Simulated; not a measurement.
**GaW2: a trial structure relaxed**

Aim: relax GaW2 from this start, TbCd2 type (P6/mmm, No. 191), and see where it ends.

Method: DFT PBE, scalar-relativistic, plane waves, PAW.

1 further run of the same task is left out (it didn't finish).

**1. Starting point**

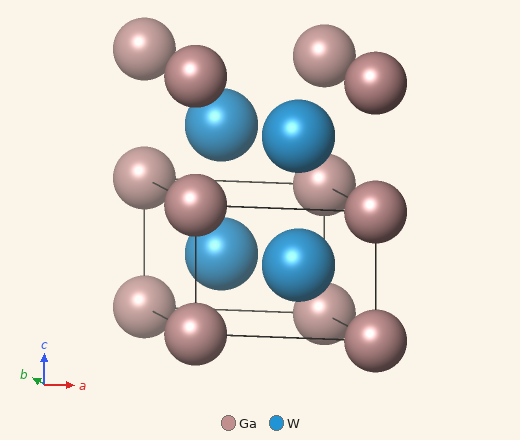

The starting structure, seen slightly off an axis (gallium pink, tungsten blue). 1×1×2 cells are drawn. Atoms on the faces are drawn again on the opposite ones.

As a file:

```
CELL_PARAMETERS angstrom
4.22427 0.00000 0.00000
-2.11213 3.65832 0.00000
0.00000 0.00000 2.97120
ATOMIC_POSITIONS crystal
Ga 0.00000 0.00000 0.00000
W 0.33333 0.66667 0.50000
W 0.66667 0.33333 0.50000
```

**2. Probe: one point at the start**

input.yaml

```yaml
crystal:
  lattice:
    - [4.2242678259, 0.0, 0.0]
    - [-2.112133913, 3.6583232497, 0.0]
    - [0.0, 0.0, 2.9711987614]
  atoms:
    - { symbol: Ga, position: [0.0, 0.0, 0.0] }
    - { symbol: W, position: [0.3333333333, 0.6666666667, 0.5] }
    - { symbol: W, position: [0.6666666667, 0.3333333333, 0.5] }
basis:
  ecutwfc: 420
kpoints:
  mp_grid: { grid: [6, 6, 6] }
hamiltonian:
  xc: pbe
scf:
  occupations: { method: gaussian, width: 0.1 }
  lower_state_search: "off"
output:
  forces: true
  stress: true
  eigenvalues: true
```

Launch:

```bash
> dft run input.yaml --threads 1 --pin off --max-ram 2560MiB --backend cpu --events-out ev --progress --plain --runs-dir out
```

Output (excerpt; [...] marks lines left out):

```text
[...]
SCF converged after 6 iterations
Free energy (F): -24550.088487 eV
[...]
E sigma→0 (E₀):  -24550.082122 eV
Entropy (-TS):   -0.012729 eV (-4.243 meV/atom)
Fermi energy:    19.874187 eV
[...]
--- Forces (eV/Å), atoms counted from 1 ---
  atom   1  Ga     0.00000000    -0.00000000     0.00000000
  atom   2  W      0.00000000    -0.00000000     0.00000000
  atom   3  W     -0.00000000     0.00000000     0.00000000
[...]
--- Stress (GPa, compression-positive) ---
       37.314371      -0.000000       0.000000
       -0.000000      37.314371      -0.000000
       -0.000000      -0.000000      -2.741070
  P = ⅓ Tr σ = 23.9626 GPa (239.626 kbar)
--- Band table (eV; the first three rows and the last of 28) ---
  k-point 0: bands = ["-53.7908", "-53.4375", "-18.8375", "-18.8375", "-17.9839", "-17.5710", "-17.2664", "-17.2664", "4.7179", "4.8453", "4.8453", "4.8835", "4.8835", "8.7868", "15.7647", "16.2281", "16.2281", "18.3550", "19.2532", "19.2532", "19.6577", "19.6577", "22.2578", "23.1382", "23.1382"]
[...]
```

Wall time 3 s (1 thread of Arm Neoverse V1, shared host); peak memory 0.32 GiB.

The probe gives pressure 24.0 GPa, largest force 0.00 eV/Å, gap on this mesh none (metal). With stress or forces this large, a rough relaxation on a coarse mesh goes ahead of the careful one.

**3. Rough relaxation on the coarse mesh**

Changes to input.yaml since step 2:

```diff
@@ -22 +22,6 @@
   eigenvalues: true
+relax:
+  adjacent_minimum: "off"
+  f_tol: 0.04
+  max_steps: 70
+  cell: { stress_tol: 0.4 }
```

Launch:

```bash
> dft run input.yaml --threads 1 --pin off --max-ram 2560MiB --backend cpu --events-out ev --progress --plain --runs-dir out
```

Output:

```text
Warning: RAYON_NUM_THREADS=1 ignored (pool sized by the plan → 1); use --threads N
Engine: dft, aarch64-unknown-linux-gnu
Pseudopotentials: kind: paw
Pseudopotential: Ga, paw, valence charge 13, recommended cutoff 420 eV (normal), Ga.paw
Pseudopotential: W, paw, valence charge 14, recommended cutoff 420 eV (normal), W.paw
Functional definition: PBE
  parameter kappa = 0.804
  parameter beta = 0.06672455060314922
  exchange = pbe_x(kappa = kappa, mu = beta*pi^2/3)
  correlation = pbe_c(beta = beta)
Crystal: 3 atoms, lattice volume = 45.916 Å³
Basis set: ecut = 420 eV, 903 PW (Γ), exchange–correlation on 60×60×40 points (8 copies of the dense FFT grid, shifted against one another)
Bands: 25, of which v1, the nominal top of the filled ones, is band 21 counted from 1 (20 counted from 0)
Symmetry: 24 space group operations
Space group: P6/mmm (ITA 191), of the structure as read, at distance tolerance 3.6e-5 Å
k-points: 28 of 216
Non-local potential: Ga, projectors of the file, l = 0: 2, l = 1: 2, l = 2: 3, l = 3: 1
Non-local potential: W, projectors of the file, l = 0: 3, l = 1: 2, l = 2: 2, l = 3: 1
PAW form: soft (Blöchl's): semilocal exchange-correlation on the pseudo side does not see the compensation charge
PAW one-centre angular grid: Ga, 590 points (default); XC on 64 Gauss nodes
PAW one-centre angular grid: W, 590 points (default); XC on 64 Gauss nodes
Initial density: superposition of atomic densities (neutral atoms: chi_scale 0, normalization atom), corrected by the library's trained network
Initial wavefunctions: pseudopotential atomic-orbital guess
Functional: x = pbe(κ = 0.804, μ = 0.2195149727645171), c = pbe(β = 0.06672455060314922)
SCF iter   1: F=—  HF=-24550.096211 eV  |F-HF|=—  |Δ(HF+E_count)|=         —  Δρ=8.24e-3  dr2=2.49e-2  ethr=1.77e-3  ⟨swp⟩=5.3  Hψ=3036  notcnv=0
preconditioner: auto → none  [metal: Δε(μ)=0.051 eV  Ē_g=10.420 eV  σ=0.100 eV  W_gap=0.28  n_scr=8 (ndim 8)  ℏωp=27.4 eV  f_vac=0.000  D(μ)=2.52/eV (n_scr^D=26)  sad-step TF]
SCF iter   2: F=—  HF=-24550.091691 eV  |F-HF|=—  |Δ(HF+E_count)|=   4.52e-3  Δρ=5.00e-3  dr2=1.04e-2  ethr=6.08e-5  ⟨swp⟩=1.1  Hψ=935  notcnv=0
SCF iter   3: F=—  HF=-24550.088911 eV  |F-HF|=—  |Δ(HF+E_count)|=   2.78e-3  Δρ=1.19e-3  dr2=6.32e-4  ethr=2.53e-5  ⟨swp⟩=2.0  Hψ=1023  notcnv=0
SCF iter   4: F=—  HF=-24550.088511 eV  |F-HF|=—  |Δ(HF+E_count)|=   4.00e-4  Δρ=2.82e-4  dr2=2.02e-5  ethr=1.54e-6  ⟨swp⟩=2.0  Hψ=1034  notcnv=0
SCF iter   5: F=—  HF=-24550.088486 eV  |F-HF|=—  |Δ(HF+E_count)|=   2.47e-5  Δρ=7.50e-5  dr2=1.02e-6  ethr=4.92e-8  ⟨swp⟩=2.0  Hψ=1039  notcnv=0
SCF iter   6: F=-24550.088487 eV  HF=-24550.088487 eV  |F-HF|=9.17e-9  |Δ(HF+E_count)|=   8.04e-7  Δρ=1.33e-5  dr2=3.01e-8  ethr=2.44e-10  ⟨swp⟩=7.0  Hψ=3178  notcnv=0
SCF 1 converged in 6 iterations: F = -24550.088487 eV  dr2 = 3.01e-8
relax step   1: F+E_penalty+E_count = -24550.08848694 eV  Δ(F+E_penalty+E_count) = +0.000e0 eV  max|allowed force component| = 7.401e-17 eV/Å  Δτ_max = 0.0000 Å  P = +23.963 GPa  Ω = 45.916 Å³  (6 SCF iters, dr2 threshold 1.00e-7 eV, accepted)
Crystal: 3 atoms, lattice volume = 50.002 Å³
Basis set: ecut = 420 eV, 987 PW (Γ), exchange–correlation on 60×60×40 points (8 copies of the dense FFT grid, shifted against one another)
Initial density: handed on by an earlier stage of this run
Initial wavefunctions: those handed on with the density
iter 1 solved again at ethr=6.78e-5 eV; its pass at ethr=3.10e-3 eV (dr2=2.78e-2 eV) is discarded
SCF iter   1: F=—  HF=-24550.716516 eV  |F-HF|=—  |Δ(HF+E_count)|=         —  Δρ=7.38e-3  dr2=2.76e-2  ethr=6.78e-5  ⟨swp⟩=1.6  Hψ=4377  notcnv=0
preconditioner: auto → none  [metal: Δε(μ)=0.012 eV  Ē_g=10.038 eV  σ=0.100 eV  W_gap=0.07  n_scr=8 (ndim 8)  ℏωp=26.3 eV  f_vac=0.000  D(μ)=2.97/eV (n_scr^D=32)]
SCF iter   2: F=—  HF=-24550.709896 eV  |F-HF|=—  |Δ(HF+E_count)|=   6.62e-3  Δρ=3.05e-3  dr2=1.55e-3  ethr=6.72e-5  ⟨swp⟩=2.0  Hψ=918  notcnv=0
SCF iter   3: F=—  HF=-24550.709777 eV  |F-HF|=—  |Δ(HF+E_count)|=   1.19e-4  Δρ=1.20e-3  dr2=2.96e-4  ethr=3.77e-6  ⟨swp⟩=2.5  Hψ=1271  notcnv=0
SCF iter   4: F=—  HF=-24550.709703 eV  |F-HF|=—  |Δ(HF+E_count)|=   7.35e-5  Δρ=2.89e-4  dr2=1.55e-5  ethr=7.22e-7  ⟨swp⟩=2.0  Hψ=1036  notcnv=0
SCF iter   5: F=—  HF=-24550.709700 eV  |F-HF|=—  |Δ(HF+E_count)|=   3.27e-6  Δρ=5.85e-5  dr2=4.83e-7  ethr=3.78e-8  ⟨swp⟩=2.8  Hψ=1395  notcnv=0
SCF iter   6: F=-24550.709700 eV  HF=-24550.709700 eV  |F-HF|=1.05e-8  |Δ(HF+E_count)|=   3.72e-7  Δρ=9.62e-6  dr2=1.42e-8  ethr=7.32e-10  ⟨swp⟩=6.4  Hψ=3194  notcnv=0
SCF 2 converged in 6 iterations: F = -24550.709700 eV  dr2 = 1.42e-8
relax step   2: F+E_penalty+E_count = -24550.70970014 eV  Δ(F+E_penalty+E_count) = -6.212e-1 eV  max|allowed force component| = 3.084e-16 eV/Å  Δτ_max = 0.0000 Å  P = +0.118 GPa  Ω = 50.002 Å³  energy of the carried Pulay correction = -1.874e-3 eV  (6 SCF iters, dr2 threshold 3.00e-7 eV, accepted)
Crystal: 3 atoms, lattice volume = 49.181 Å³
Basis set: ecut = 420 eV, 939 PW (Γ), exchange–correlation on 60×60×40 points (8 copies of the dense FFT grid, shifted against one another)
iter 1 solved again at ethr=1.82e-5 eV; its pass at ethr=3.10e-3 eV (dr2=7.44e-3 eV) is discarded
SCF iter   1: F=—  HF=-24550.928828 eV  |F-HF|=—  |Δ(HF+E_count)|=         —  Δρ=5.45e-3  dr2=7.61e-3  ethr=1.82e-5  ⟨swp⟩=2.1  Hψ=4924  notcnv=0
preconditioner: auto → none  [metal: Δε(μ)=0.047 eV  Ē_g=10.059 eV  σ=0.100 eV  W_gap=0.26  n_scr=8 (ndim 8)  ℏωp=26.5 eV  f_vac=0.000  D(μ)=2.40/eV (n_scr^D=26)]
SCF iter   2: F=—  HF=-24550.927727 eV  |F-HF|=—  |Δ(HF+E_count)|=   1.10e-3  Δρ=2.66e-3  dr2=1.28e-3  ethr=1.82e-5  ⟨swp⟩=2.0  Hψ=799  notcnv=0
SCF iter   3: F=—  HF=-24550.927785 eV  |F-HF|=—  |Δ(HF+E_count)|=   5.89e-5  Δρ=4.14e-4  dr2=3.60e-5  ethr=3.13e-6  ⟨swp⟩=2.2  Hψ=1104  notcnv=0
SCF iter   4: F=—  HF=-24550.927768 eV  |F-HF|=—  |Δ(HF+E_count)|=   1.77e-5  Δρ=1.58e-4  dr2=7.18e-6  ethr=8.79e-8  ⟨swp⟩=3.1  Hψ=1271  notcnv=0
iter 5 did not close the SCF: its close was put off for the readings that it lacked (scf_convergence_deferred on its scf_iter line)
SCF iter   5: F=-24550.927764 eV  HF=-24550.927764 eV  |F-HF|=1.77e-8  |Δ(HF+E_count)|=   3.65e-6  Δρ=4.25e-5  dr2=2.69e-7  ethr=1.75e-8  ⟨swp⟩=2.2  Hψ=1105  notcnv=0
SCF iter   6: F=-24550.927764 eV  HF=-24550.927764 eV  |F-HF|=7.50e-9  |Δ(HF+E_count)|=   8.91e-8  Δρ=9.16e-6  dr2=1.85e-8  ethr=6.56e-10  ⟨swp⟩=4.4  Hψ=3620  notcnv=0
SCF 3 converged in 6 iterations: F = -24550.927764 eV  dr2 = 1.85e-8
relax step   3: F+E_penalty+E_count = -24550.92776416 eV  Δ(F+E_penalty+E_count) = -2.181e-1 eV  max|allowed force component| = 1.480e-16 eV/Å  Δτ_max = 0.0000 Å  P = +0.556 GPa  Ω = 49.181 Å³  energy of the carried Pulay correction = -1.533e-3 eV  (6 SCF iters, dr2 threshold 3.00e-7 eV, accepted)
[... 10 lines left out ...]
relax step   4: F+E_penalty+E_count = -24550.97919278 eV  Δ(F+E_penalty+E_count) = -5.143e-2 eV  max|allowed force component| = 1.261e-16 eV/Å  Δτ_max = 0.0000 Å  P = +2.428 GPa  Ω = 48.356 Å³  energy of the carried Pulay correction = -1.184e-3 eV  (6 SCF iters, dr2 threshold 3.00e-7 eV, accepted)
[... 13 lines left out ...]
relax step   5: F+E_penalty+E_count = -24550.99482377 eV  Δ(F+E_penalty+E_count) = -1.563e-2 eV  max|allowed force component| = 1.018e-16 eV/Å  Δτ_max = 0.0000 Å  P = +0.020 GPa  Ω = 48.972 Å³  energy of the carried Pulay correction = -1.454e-3 eV  (6 SCF iters, dr2 threshold 3.00e-7 eV, accepted)
[... 13 lines left out ...]
relax step   6: F+E_penalty+E_count = -24550.99528252 eV  Δ(F+E_penalty+E_count) = -4.587e-4 eV  max|allowed force component| = 1.419e-16 eV/Å  Δτ_max = 0.0000 Å  P = -0.128 GPa  Ω = 49.029 Å³  energy of the carried Pulay correction = -1.478e-3 eV  (6 SCF iters, dr2 threshold 3.00e-7 eV, accepted)
[... 12 lines left out ...]
relax step   7: F+E_penalty+E_count = -24550.99753254 eV  Δ(F+E_penalty+E_count) = -2.250e-3 eV  max|allowed force component| = 1.110e-16 eV/Å  Δτ_max = 0.0000 Å  P = -0.091 GPa  Ω = 49.029 Å³  stress off target by 4.06e-1 GPa  SCF on the basis re-selected at this cell (its energy is not comparable with the rows above)  (6 SCF iters)
[... 15 lines left out ...]
relax step   8: F+E_penalty+E_count = -24550.99763905 eV  Δ(F+E_penalty+E_count) = -1.065e-4 eV  max|allowed force component| = 1.049e-16 eV/Å  Δτ_max = 0.0000 Å  P = +0.002 GPa  Ω = 49.000 Å³  energy of the carried Pulay correction = +1.325e-5 eV  (6 SCF iters, dr2 threshold 3.00e-7 eV, accepted)
iter 1 solved again at ethr=5.55e-9 eV; its pass at ethr=3.10e-3 eV (dr2=2.27e-6 eV) is discarded
SCF iter   1: F=—  HF=-24550.997613 eV  |F-HF|=—  |Δ(HF+E_count)|=         —  Δρ=4.75e-6  dr2=1.52e-9  ethr=5.55e-9  ⟨swp⟩=3.9  Hψ=5072  notcnv=0
preconditioner: auto → none  [metal: Δε(μ)=0.020 eV  Ē_g=10.093 eV  σ=0.100 eV  W_gap=0.11  n_scr=8 (ndim 8)  ℏωp=26.5 eV  f_vac=0.000  D(μ)=3.26/eV (n_scr^D=32)]
iter 2 did not close the SCF: its close was put off for the readings that it lacked (scf_convergence_deferred on its scf_iter line)
SCF iter   2: F=-24550.997616 eV  HF=-24550.997616 eV  |F-HF|=3.89e-10  |Δ(HF+E_count)|=   3.17e-6  Δρ=2.41e-6  dr2=4.94e-10  ethr=3.71e-12  ⟨swp⟩=2.7  Hψ=1419  notcnv=0
iter 3 did not close the SCF: its close was put off for the readings that it lacked (scf_convergence_deferred on its scf_iter line)
SCF iter   3: F=-24550.997616 eV  HF=-24550.997616 eV  |F-HF|=1.42e-10  |Δ(HF+E_count)|=  4.84e-10  Δρ=5.60e-7  dr2=6.62e-11  ethr=1.21e-12  ⟨swp⟩=2.0  Hψ=1042  notcnv=0
iter 4 did not close the SCF: its close was put off for the readings that it lacked (scf_convergence_deferred on its scf_iter line)
SCF iter   4: F=-24550.997616 eV  HF=-24550.997616 eV  |F-HF|=0.00e0  |Δ(HF+E_count)|=  3.27e-11  Δρ=1.18e-7  dr2=1.51e-12  ethr=1.00e-12  ⟨swp⟩=2.0  Hψ=849  notcnv=0
iter 5 did not close the SCF: its close was put off for the readings that it lacked (scf_convergence_deferred on its scf_iter line)
SCF iter   5: F=-24550.997616 eV  HF=-24550.997616 eV  |F-HF|=1.09e-11  |Δ(HF+E_count)|=  1.82e-11  Δρ=2.94e-8  dr2=1.46e-13  ethr=1.00e-12  ⟨swp⟩=1.0  Hψ=700  notcnv=0
SCF iter   6: F=-24550.997616 eV  HF=-24550.997616 eV  |F-HF|=0.00e0  |Δ(HF+E_count)|=  1.82e-11  Δρ=5.79e-9  dr2=5.00e-15  ethr=1.00e-12  ⟨swp⟩=1.0  Hψ=1513  notcnv=0
SCF 9 converged in 6 iterations: F = -24550.997616 eV  dr2 = 5.00e-15
relax step   9: F+E_penalty+E_count = -24550.99761646 eV  Δ(F+E_penalty+E_count) = +2.259e-5 eV  max|allowed force component| = 1.110e-16 eV/Å  Δτ_max = 0.0000 Å  P = +0.002 GPa  Ω = 49.000 Å³  stress off target by 1.84e-2 GPa  SCF on the basis re-selected at this cell (its energy is not comparable with the rows above)  (6 SCF iters)
basis re-selected at this cell: Δ(F+E_penalty+E_count) = +2.259e-5 eV, ΔP = +0.000 GPa vs the last step (what re-selecting the basis moved, of the pressure what is left beyond the Pulay correction that the steps carried, after the strain that the cell walked since its last selection, with what the two solves' SCF thresholds leave and, on support functions, any second-order correction that the steps lacked; it is no measure of the basis error at this ecutwfc). This SCF's stress stands 1.84e-2 GPa from its target on what of the cell is left free (relax.cell.stress_tol is 4.00e-1 GPa) and its largest allowed force component is 1.11e-16 eV/Å (relax.f_tol is 4.00e-2 eV/Å): within both
SCF converged after 6 iterations
Free energy (F): -24550.997616 eV
Harris-Foulkes:  -24550.997616 eV  (|F-HF|=0.00e0)
Internal energy: -24550.981301 eV  (E = F + TS)
E sigma→0 (E₀):  -24550.989459 eV
Entropy (-TS):   -0.016316 eV (-5.439 meV/atom)
Fermi energy:    18.811693 eV
--- Per-component energies (eV) ---
  E_band       = -194.791178
  E_kinetic    = 1016.350888
  E_local      = -2943.937221  (includes V_loc(G=0)·N_el)
  E_nonlocal   = 430.745221
  E_hartree    = 1250.594599
  E_xc         = -601.543732
  E_vxc        = -533.997273  (∫ρ·V_xc dr)
  E_paw        = -19116.495644  (= ΣΔE_a)
  E_vpaw       = -665.141766  (= ΣTr[D̂ρ^β])
  E_aug_tail   = -0.000228  (compensation charges beyond the density's cutoff)
  E_ewald      = -4586.695184
  E_smearing   = -0.016316  (= −TS)
  E_closure    = 0.000000  (closes the sum)
  Σ components = -24550.997616   (vs F -24550.997616, Δ=0.00e0)
--- Forces (eV/Å), atoms counted from 1 ---
  atom   1  Ga     0.00000000    -0.00000000     0.00000000
  atom   2  W      0.00000000    -0.00000000    -0.00000000
  atom   3  W     -0.00000000     0.00000000     0.00000000
  max |Σ_I F_I| component: 1.85e-17 eV/Å
--- Stress (GPa, compression-positive) ---
       -0.005948       0.000000       0.000000
       -0.000000      -0.005948      -0.000000
        0.000000      -0.000000       0.018423
  P = ⅓ Tr σ = 0.0022 GPa (0.022 kbar)
--- Band table (eV; the first three rows and the last of 28) ---
  k-point 0: bands = ["-55.2959", "-55.1554", "-19.9008", "-19.9008", "-19.2310", "-19.0823", "-19.0823", "-19.0591", "3.2179", "3.4696", "3.4696", "3.5708", "3.5708", "7.7232", "14.1652", "14.5556", "14.5556", "15.3711", "17.2720", "17.2720", "19.0956", "19.9583", "19.9583", "22.2101", "22.2101"]
  k-point 1: bands = ["-55.2780", "-55.1382", "-19.8692", "-19.8692", "-19.4996", "-19.3066", "-19.0577", "-19.0577", "3.3318", "3.4718", "3.4718", "3.5134", "3.5134", "8.4046", "14.9439", "14.9439", "15.1963", "16.7866", "16.7866", "16.9112", "18.7657", "18.7657", "19.2902", "20.8597", "20.8597"]
  k-point 2: bands = ["-55.2422", "-55.1038", "-20.0107", "-19.8054", "-19.8054", "-19.7800", "-19.0081", "-19.0081", "3.4022", "3.4022", "3.4755", "3.4755", "3.5537", "10.2499", "15.2872", "15.2872", "15.8571", "15.9043", "15.9043", "18.5557", "18.5557", "18.9298", "18.9298", "20.6990", "21.0204"]
  k-point 27: bands = ["-55.1557", "-55.1557", "-20.1311", "-20.1311", "-19.8725", "-19.3834", "-19.3834", "-18.8747", "3.3502", "3.3502", "3.4996", "3.4996", "3.6560", "11.9612", "14.0125", "14.5329", "14.5329", "16.6416", "16.6416", "18.5952", "19.1460", "19.4206", "20.2662", "20.2662", "22.5800"]
--- Relaxed structure (7 steps of the walk, 7 accepted, 2 SCFs on fresh bases) ---
  F+E_penalty+E_count = -24550.99761646 eV   max|allowed force component| = 1.110e-16 eV/Å   (the final SCF, on the basis selected at the relaxed cell)
  cell:  # Å, volume = 49.0002 Å³
    - [4.572889530698245, 3.124971194475876e-11, 2.2719748614463517e-34]
    - [-2.286444765376186, 3.9602385022689552, -1.7918500796621728e-34]
    - [1.5980257816071229e-34, -5.326752605357075e-35, 2.705736250160849]
  atoms:
    - { symbol: Ga, position: [4.225569251100181e-35, 1.652472920152721e-34, 1.0295115178936058e-84] }
    - { symbol: W, position: [0.33333333333333337, 0.6666666666666665, 0.5000000000000001] }
    - { symbol: W, position: [0.6666666666666666, 0.3333333333333332, 0.5000000000000001] }
```

Wall time 25 s (1 thread of Arm Neoverse V1, shared host); peak memory 0.34 GiB.

Relaxation path:

```csv
step,E - E(step 1) (eV/cell),largest force component (eV/Å),pressure (GPa),volume (Å³)
1,0.0000,0.0000,23.96,45.92
2,-0.6212,0.0000,0.12,50.00
3,-0.8393,0.0000,0.56,49.18
4,-0.8907,0.0000,2.43,48.36
5,-0.9063,0.0000,0.02,48.97
6,-0.9068,0.0000,-0.13,49.03
7,-0.9090,0.0000,-0.09,49.03
8,-0.9092,0.0000,0.00,49.00
9,-0.9091,0.0000,0.00,49.00
```

Step 1 is the start. Steps 7, 9 each repeat the geometry before them on a plane-wave basis chosen anew, so the energy can jump there without any move.

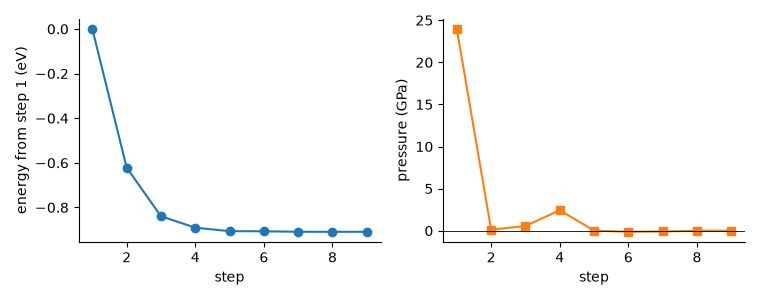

Energy and pressure along the relaxation.

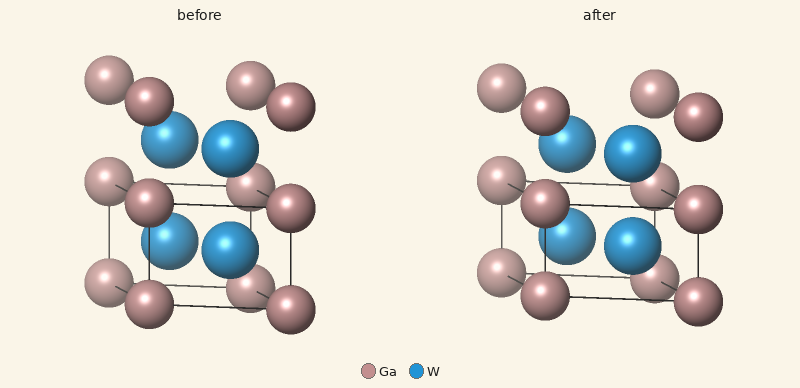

The structure before (left) and after (right) the relaxation, drawn at the same scale.

|  | before | after | change |
| --- | --- | --- | --- |
| a (Å) | 4.224 | 4.573 | +8.3 % |
| b (Å) | 4.224 | 4.573 | +8.3 % |
| c (Å) | 2.971 | 2.706 | -8.9 % |
| volume (Å³/atom) | 15.31 | 16.33 | +6.7 % |
| shortest distance (Å) | 2.439 | 2.640 | +8.3 % |
| space group (0.01 Å) | P6/mmm | P6/mmm | same |

Forces and stress were held to the start's 24 operations: a distortion of lower symmetry was not tested.

(Continued in part 2 of 2.)
